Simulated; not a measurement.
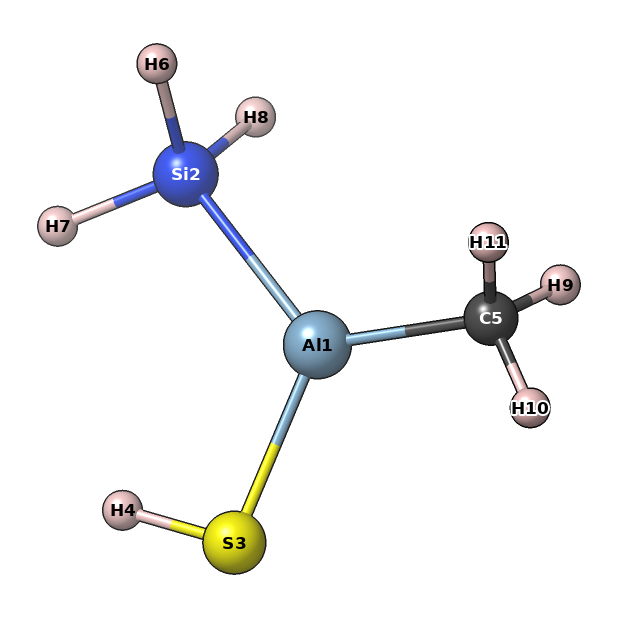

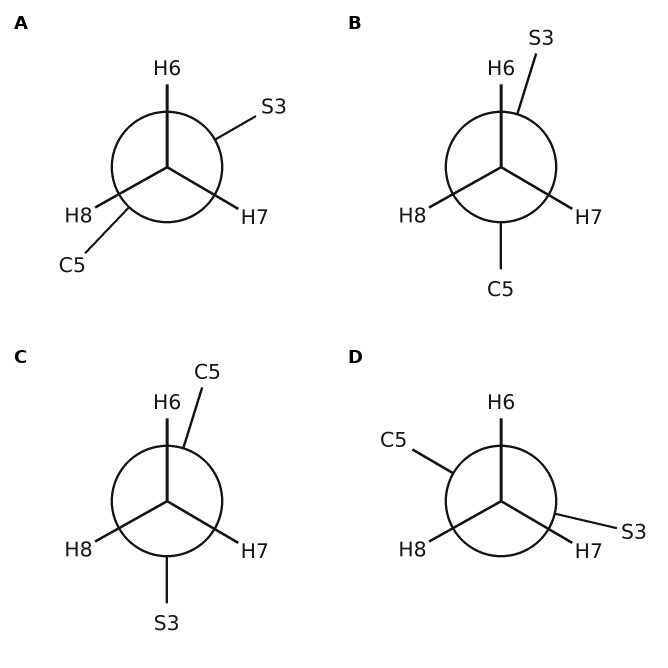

Distant atoms are faded towards the background colour. Bonds that would overlap in a projection are set slightly apart. Computed geometry: PBE0-D4/def2-TZVP optimisation.

Question: Which Newman projection shows the view along Si2–Al1, with Si2 in front?

Answer: D. The torsion angle H6–Si2–Al1–S3 is 120°, anticlinal.

Time and hardware: the PBE0-D4/def2-TZVP run behind this (11 atoms in its input) took 37 s (wall time) on 4 threads of Arm Neoverse V1. The host was shared with other jobs. The program was a development build.
